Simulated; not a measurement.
# Polarity and tunnelling in Ru/BeO/Pd, part 3 of 7

Both polarities of the barrier in Ru/BeO/Pd, relaxed and compared. The lower electrode is Ru hcp(0001), the upper one Pd fcc(111); the barrier is BeO wurtzite(0001) (whole bilayers). In the first transport cell, after relaxation, the nearest pair of electrode and barrier is Ru–O at 2.15 Å, along the normal, at the lower face and Pd–Be at 2.39 Å, along the normal, at the upper one. All share a net of side 2.71 Å, which strains the lower electrode by -0.4 %, the upper one by -2.7 % and the barrier by +0.0 %, against typed lattice constants near PBE's. The first steps treat the bulk electrodes alone.

PBE DFT, plane waves, PAW files (the session's first sound run).

So far: Set-up; The strained electrode, 2 atoms, electrode Ru hcp(0001); Layer spacing of the electrode, 3 atoms, electrode Pd fcc(111); Relaxation, polarity O face on the lower electrode.

### 4. Relaxation, polarity O face on the lower electrode (continued)

The steps of the relaxation:

| step | energy less that of the first step (eV) | largest force component (eV/Å) |
| --- | --- | --- |
| 1 | 0.0000 | 0.7682 |
| 2 | -0.0812 | 0.5369 |
| 3 | -0.1002 | 0.2103 |
| 4 | -0.1056 | 0.1201 |
| 5 | -0.1062 | 0.0716 |
| 6 | -0.1064 | 0.0440 |
| 7 | -0.1065 | 0.0064 |

Forces are held to the 6 operations that the run works with; a distortion that breaks them can't arise in this run.

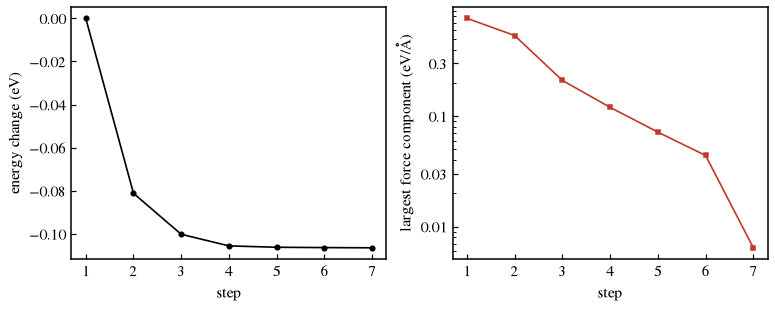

Energy and largest force along the relaxation.

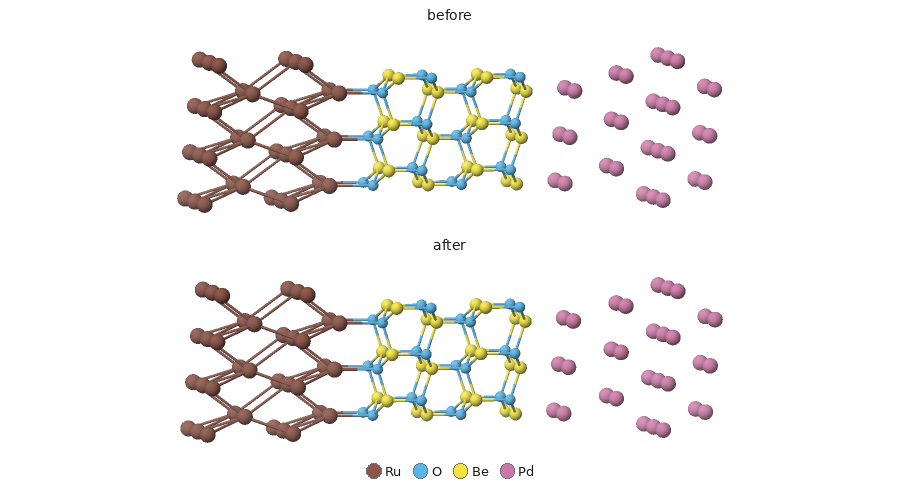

Before and after, at one scale. Bonds to atoms that aren't drawn are left out.

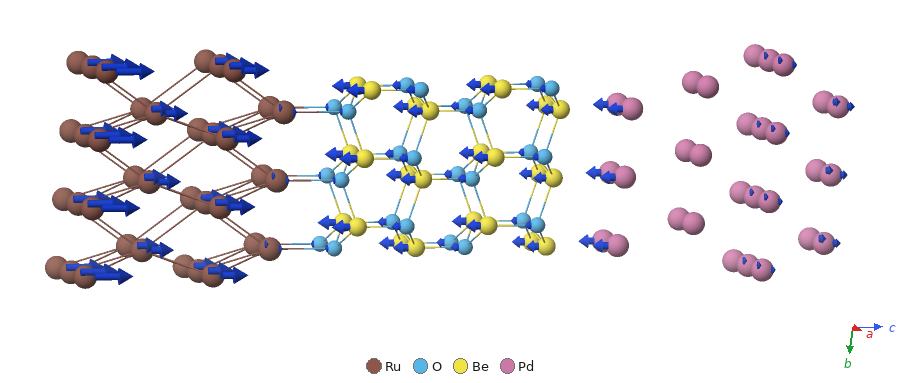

Displacements in the relaxation, exaggerated; the longest in the cell stands for 0.15 Å. Bonds to atoms that aren't drawn are left out. 2×3×1 cells are drawn. Some periodic images of atoms are drawn too.

The atoms that moved most (Å):

| atom | dx | dy | dz | length |
| --- | --- | --- | --- | --- |
| Ru1 | 0.000 | 0.000 | 0.154 | 0.154 |
| Ru3 | 0.000 | 0.000 | 0.103 | 0.103 |
| Ru2 | 0.000 | 0.000 | 0.089 | 0.089 |
| Be6 | 0.000 | 0.000 | -0.072 | 0.072 |
| Pd13 | 0.000 | 0.000 | -0.062 | 0.062 |
| Be8 | 0.000 | 0.000 | -0.060 | 0.060 |
| Be10 | 0.000 | 0.000 | -0.058 | 0.058 |
| Be12 | 0.000 | 0.000 | -0.050 | 0.050 |

Numbers from this step:

```
free energy               : -54055.9399 eV
Fermi energy              : 9.452 eV
work function, upper face : 5.269 eV
work function, lower face : 4.956 eV
dipole moment             : -0.01098 e·Å
dipole field              : -0.007596 V/Å
```

The largest force component on a free atom ends at 0.0064 eV/Å. The work functions of the outer faces are 4.96 and 5.27 eV.

### 5. T(E) of the junction, polarity O face on the lower electrode, gap between the electrodes 11.64 Å

This step: PBE DFT, plane waves, PAW files; ballistic transmission by layer matching between semi-infinite leads.

System of this step: Ru/BeO/Pd. The cell holds 27 atoms: 11 Ru, 4 O, 4 Be and 8 Pd. Its edges and angles: a = 2.710 Å, b = 2.710 Å, c = 63.482 Å, α = 90.0°, β = 90.0°, γ = 120.0°. Regions: left electrode, 11 atoms (11 Ru); barrier, 8 atoms (4 O and 4 Be); right electrode, 8 atoms (8 Pd). Vacuum lies along c.

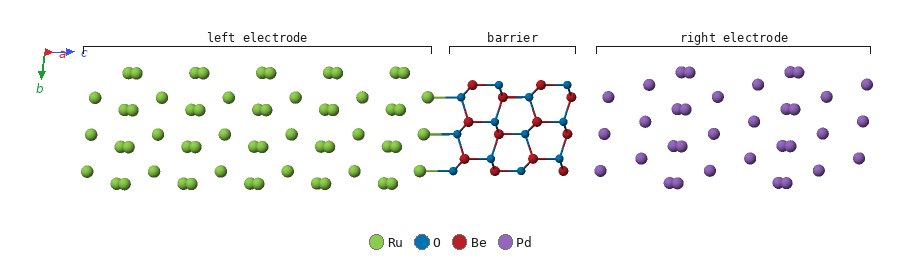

The cell of this step (ruthenium green, oxygen blue, beryllium red, palladium purple). 1×3×1 cells are drawn. Some periodic images of atoms are drawn too.

The relaxed core is set between ideal electrode layers (this cell holds 8 atomic planes between the electrodes; where that differs from the relaxed slab, whole periods were copied in or cut out without a new relaxation), which the solver continues as semi-infinite leads. A wide energy window on a coarse mesh (18×18) shows where the Fermi level lies against the barrier's bands; the projected density of states shows how far the metals' states reach in.

input.yaml

```yaml
crystal:
  lattice:
    - [2.71, 0.0, 0.0]
    - [-1.355, 2.3469288443, 0.0]
    - [0.0, 0.0, 63.4816920735]
  atoms:
    - { symbol: Ru, position: [0.33333333, 0.66666667, 0.1102680123] }
    - { symbol: Ru, position: [0.0, 0.0, 0.1441870464] }
    - { symbol: Ru, position: [0.33333333, 0.66666667, 0.1781060804] }
    - { symbol: Ru, position: [0.0, 0.0, 0.2120251145] }
    - { symbol: Ru, position: [0.33333333, 0.66666667, 0.2459441486] }
    - { symbol: Ru, position: [0.0, 0.0, 0.2798631827] }
    - { symbol: Ru, position: [0.33333333, 0.66666667, 0.3137822168] }
    - { symbol: Ru, position: [0.0, 0.0, 0.3477012509] }
    - { symbol: Ru, position: [0.33333333, 0.66666667, 0.381620285] }
    - { symbol: Ru, position: [0.0, 0.0, 0.4155393191] }
    - { symbol: Ru, position: [0.33333333, 0.66666667, 0.4480039893] }
    - { symbol: O, position: [0.33333333, 0.66666667, 0.4818035845] }
    - { symbol: Be, position: [0.66666667, 0.33333333, 0.4893613695] }
    - { symbol: O, position: [0.66666667, 0.33333333, 0.5161000093] }
    - { symbol: Be, position: [0.33333333, 0.66666667, 0.5242114194] }
    - { symbol: O, position: [0.33333333, 0.66666667, 0.5507952143] }
    - { symbol: Be, position: [0.66666667, 0.33333333, 0.5589032864] }
    - { symbol: O, position: [0.66666667, 0.33333333, 0.5855899629] }
    - { symbol: Be, position: [0.33333333, 0.66666667, 0.5936787186] }
    - { symbol: Pd, position: [0.33333333, 0.66666667, 0.6312945196] }
    - { symbol: Pd, position: [0.66666667, 0.33333333, 0.6687195947] }
    - { symbol: Pd, position: [0.0, 0.0, 0.7055549935] }
    - { symbol: Pd, position: [0.33333333, 0.66666667, 0.7423903924] }
    - { symbol: Pd, position: [0.66666667, 0.33333333, 0.7792257912] }
    - { symbol: Pd, position: [0.0, 0.0, 0.81606119] }
    - { symbol: Pd, position: [0.33333333, 0.66666667, 0.8528965889] }
    - { symbol: Pd, position: [0.66666667, 0.33333333, 0.8897319877] }
kpoints:
  mp_grid: { grid: [12, 12, 1] }
scf:
  occupations: { method: fermi_dirac, width: 0.1 }
  max_iter: 150
hamiltonian:
  xc: pbe
output:
  transmission:
    kmesh: [18, 18]
    e_range: [-2.5, 2.5]
    de: 0.1
    leads: [[4, 6], [23, 24]]
  dos: { projected: true, e_range: [-6, 5], de: 0.05 }
  write_potential: true
  write_density: true
  volumetric_format: npy
  elf: true
```

On the command line:

```bash
> dft run input.yaml --threads 4 --pin off --max-ram 12288MiB --backend cpu --events-out ev --progress --plain --runs-dir out
```

Numbers of over 12 decimals in the logs are rounded to 6 here.

The program printed:

```text
[...]
Crystal: 27 atoms, lattice volume = 403.755 Å³
Basis set: ecut = 420 eV, 7983 PW (Γ)
Bands: 212, of which v1, the nominal top of the filled ones, is band 176 counted from 1 (175 counted from 0)
Symmetry: 6 space group operations
[...]
k-points: 19 of 144 (time reversal used)
[...]
SCF iter   1: F=—  HF=-123099.218068 eV  |F-HF|=—  |Δ(HF+E_count)|=         —  Δρ=4.19e-2  dr2=1.06e3  ethr=1.77e-3  ⟨swp⟩=7.3  Hψ=16375  notcnv=0  defer=84
[...]
SCF iter  12: F=-123098.286772 eV  HF=-123098.286772 eV  |F-HF|=3.37e-8  |Δ(HF+E_count)|=   1.30e-9  Δρ=1.34e-6  dr2=3.60e-8  ethr=2.84e-11  ⟨swp⟩=2.5  Hψ=7613  notcnv=0
SCF 1 converged in 12 iterations: F = -123098.286772 eV  dr2 = 3.60e-8
[...]
transmission: 234 of 2331 steps passed
transmission: 467 of 2331 steps passed
[...]
transmission: 2331 of 2331 steps passed
WARN: The output density's exchange-correlation potential varies sharply where the density is thin. Do not read a vacuum level from v_tot or v_xc, or from such a field of the output density. On a cell that repeats whose density bears no net charge and no dipole along the vacuum's axis use v_es (v_loc + v_h of the components); under efield.dipole_correction with no amplitude use v_es + v_field, which holds any externa [...]
SCF converged after 12 iterations
Free energy (F): -123098.286772 eV
[...]
Internal energy: -123097.503195 eV  (E = F + TS)
E sigma→0 (E₀):  -123097.894984 eV
Entropy (-TS):   -0.783577 eV (-29.021 meV/atom)
Fermi energy:    14.706037 eV
[...]
--- Band table (eV; the first three rows and the last of 19) ---
  k-point 0: bands = [... 172 lower, 13.7032, 13.8144, 13.8144, 13.9917, 14.0262, 14.0262, 14.0561, 14.0561, ... 32 higher]
  k-point 1: bands = [... 172 lower, 13.6219, 13.6482, 13.7018, 13.8097, 13.8975, 13.9120, 13.9879, 14.0247, ... 32 higher]
  k-point 2: bands = [... 172 lower, 13.4687, 13.5025, 13.5884, 13.6173, 13.6863, 13.7816, 13.8799, 13.8915, ... 32 higher]
  k-point 18: bands = [... 172 lower, 14.4694, 14.9435, 15.3056, 15.4983, 15.6803, 15.6917, 15.7422, 15.7567, ... 32 higher]
--- Transmission ---
  basis      : 55 plane waves across, 63 finite elements along
  points     : 37, standing for a mesh of 18 x 18
  energies   : 51 from -2.500000 to 2.500000 eV about the Fermi level, 0.100000 eV apart; the leads are filled to 0.000000 eV, and channels, transmission and decay are at 0.000000 eV
  crystal 0  : Ru2, at the sites [4, 6], period 4.3065 Å, over 21.53 Å; its Hamiltonian steps by up to 48.8 meV: too much for a lead, lay more layers or, if its atoms are ordered, name the step of that order
    offset         : up to 0.0000 Å between an atom of the period and one for which it stands
    channels       : 1.413580e0 a spin
    conductance    : none, the energies end too early or step too widely for 300 K: set another output.transmission.e_range or a lower de, or, where they end at an eighth of basis.ecutwfc, a higher one
    slowest decay  : 0.0889 /Å at (0.2778, 0.1667)
  crystal 1  : Pd1, at the sites [23, 24], period 2.3384 Å, over 16.37 Å; its Hamiltonian steps by up to 4.5 meV
[...]
channels       : 9.197531e-1 a spin
[...]
slowest decay  : 0.0172 /Å at (0.2778, 0.1111)
  junction   : crystal 0 to crystal 1, 17.39 to 47.60 Å
    transmission   : 5.535885e-5 a spin
[...]
```

Run time: 2.5 min. Hardware: 4 threads of Arm Neoverse V2, shared host; peak memory 3 GiB.

In the SCF lines HF is the Harris–Foulkes energy and dr2 the Hartree energy of the density residual, in eV; the loop may stop once dr2 is under the threshold and the program's other checks hold. Hψ counts applications of the Hamiltonian.

This step gave:

* free energy: -123098.2868 eV
* Fermi energy: 14.71 eV
* level to which the leads are filled: 0 eV from the Fermi level
* transmission at the Fermi level (a spin, zone mean): 5.54e-5
* channels of the lower lead: 1.414
* channels of the upper lead: 0.9198
* potential step in the lower lead: 48.8 meV
* potential step in the upper lead: 4.5 meV

One spin. The transmission, zone mean by energy, zero at the Fermi level:

| energy (eV) | transmission, zone mean |
| --- | --- |
| -2.50 | 0.00245 |
| -2.20 | 0.00179 |
| -2.00 | 0.00172 |
| -1.90 | 0.00155 |
| -1.60 | 0.00113 |
| -1.40 | 0.00218 |
| -1.30 | 0.00121 |
| -1.00 | 4.1e-4 |
| -0.70 | 1.2e-4 |
| -0.40 | 1.5e-4 |
| -0.10 | 7.0e-5 |
| 0.00 | 5.5e-5 |
| 0.10 | 4.0e-5 |
| 0.40 | 4.3e-5 |
| 0.70 | 8.1e-5 |
| 1.00 | 9.1e-5 |
| 1.30 | 1.0e-4 |
| 1.60 | 1.5e-4 |
| 1.70 | 0.00139 |
| 1.90 | 6.0e-5 |
| 2.20 | 5.5e-5 |
| 2.50 | 5.9e-5 |

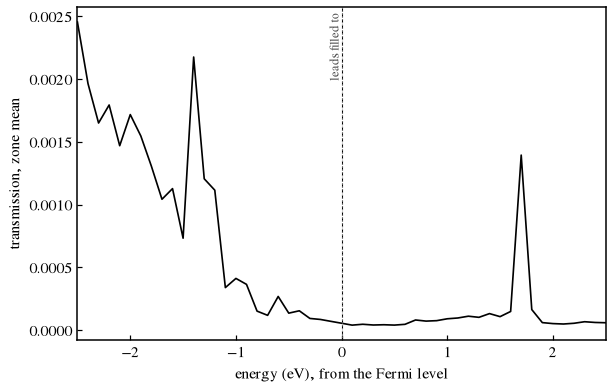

Transmission, zone mean against energy.

One spin. Open channels, zone mean against energy, zero at the Fermi level:

| energy (eV) | lower lead | upper lead |
| --- | --- | --- |
| -2.50 | 1.66 | 1.83 |
| -2.20 | 1.64 | 1.88 |
| -1.90 | 1.49 | 1.83 |
| -1.60 | 1.73 | 1.99 |
| -1.30 | 1.66 | 1.88 |
| -1.00 | 1.47 | 1.74 |
| -0.70 | 1.58 | 1.83 |
| -0.40 | 1.45 | 1.80 |
| -0.10 | 1.38 | 1.40 |
| 0.00 | 1.41 | 0.920 |
| 0.10 | 1.43 | 0.883 |
| 0.40 | 1.40 | 0.485 |
| 0.70 | 1.54 | 0.537 |
| 1.00 | 1.91 | 0.574 |
| 1.30 | 1.94 | 0.602 |
| 1.60 | 1.61 | 0.694 |
| 1.90 | 0.556 | 0.694 |
| 2.20 | 0.574 | 0.713 |
| 2.50 | 0.630 | 0.731 |

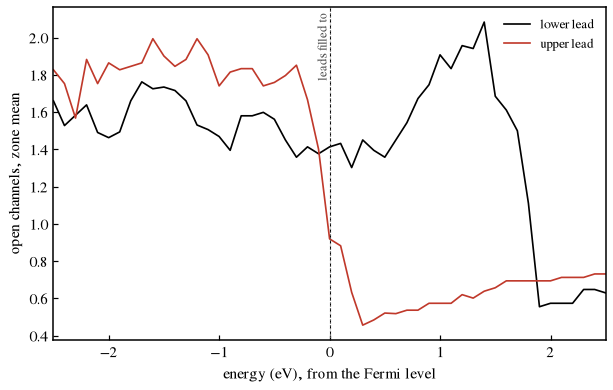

Open channels, zone mean against energy.

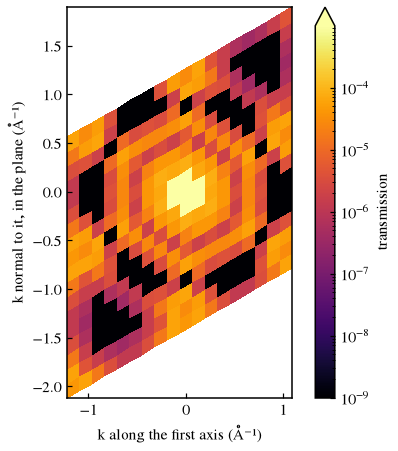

Transmission over k1 and k2. At 0.0000 eV from the Fermi level; zeros and values more than six decades under the largest are shown at that floor.

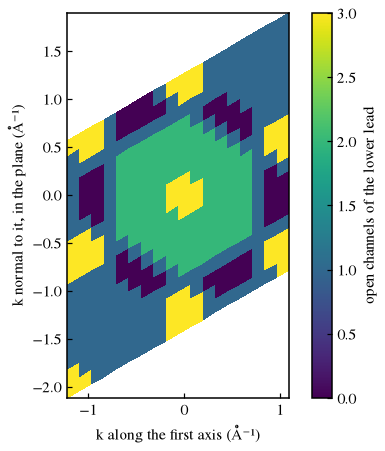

Open channels of the lower lead over k1 and k2. At 0.0000 eV from the Fermi level.

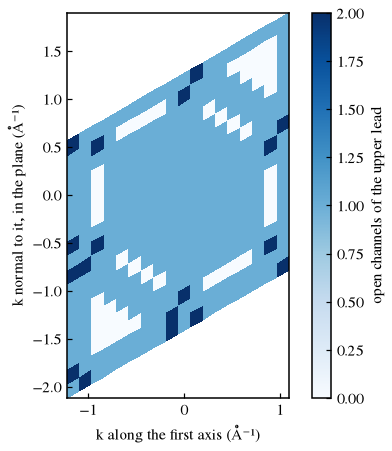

Open channels of the upper lead over k1 and k2. At 0.0000 eV from the Fermi level.

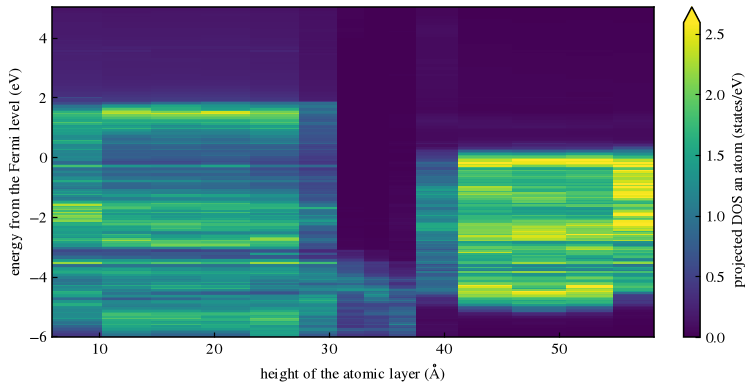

Projected DOS an atom over height of the atomic layer and energy from the Fermi level. Layers: Ru Ru Ru Ru Ru Ru Ru Ru Ru Ru Ru O Be O Be O Be O Be Pd Pd Pd Pd Pd Pd Pd Pd; projections on atoms miss part of the total, and the computed bands can run out at the top of the range; a column is the mean of 2 neighbouring layers, the last of those left over.

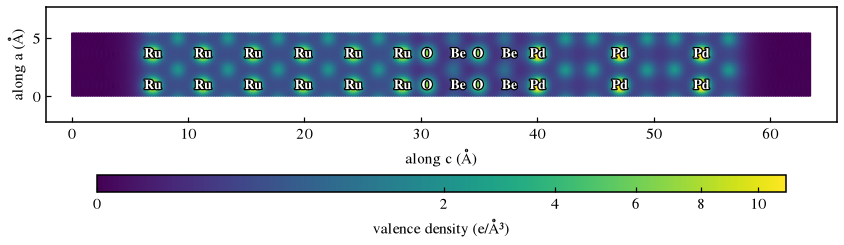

Valence density in the ca plane at fractional y = 0.667, with atoms of Ru and O and Be and Pd within 0.2 Å of it. It is the smooth field of the valence electrons, not physical close to the nuclei. The colour scale is stretched toward low values.

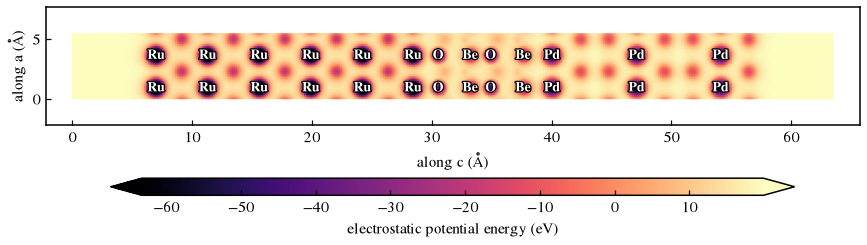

Electrostatic potential energy in the ca plane at fractional y = 0.667, with atoms of Ru and O and Be and Pd within 0.2 Å of it. With pseudopotentials it is smooth inside the atoms' cores, unlike the true potential.

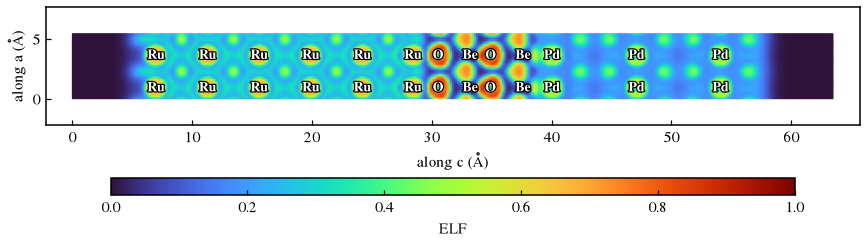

ELF in the ca plane at fractional y = 0.667, with atoms of Ru and O and Be and Pd within 0.2 Å of it. It is the smooth field of the valence electrons, not physical close to the nuclei.

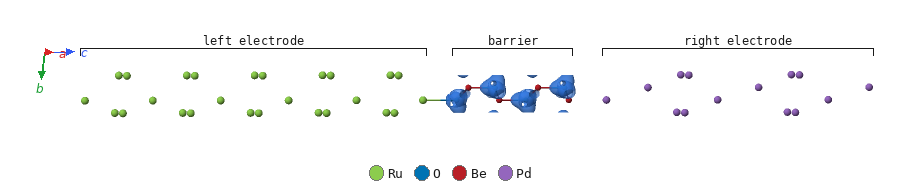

Surface of ELF = 0.8.

At the Fermi level the transmission is 5.5e-5, as a zone mean for one spin on this coarse mesh. At the Fermi level the layers of this cell's barrier hold from 1.6e-4 to 0.041 states an eV and atom. In the worse lead the potential repeats within 49 meV, which the program flags as too much for a lead, so G carries that doubt.

[end of part 3 of 7]

[Logs are printed without paths, hosts, clocks, repeated set-up lines and the standing remarks that a program may print on its own settings, such as how far it seeks lower states.]

[Hosts, paths, dates, database ids (printed as entryN), source tags and the programs' standing remarks are cut or masked in the printed files.]
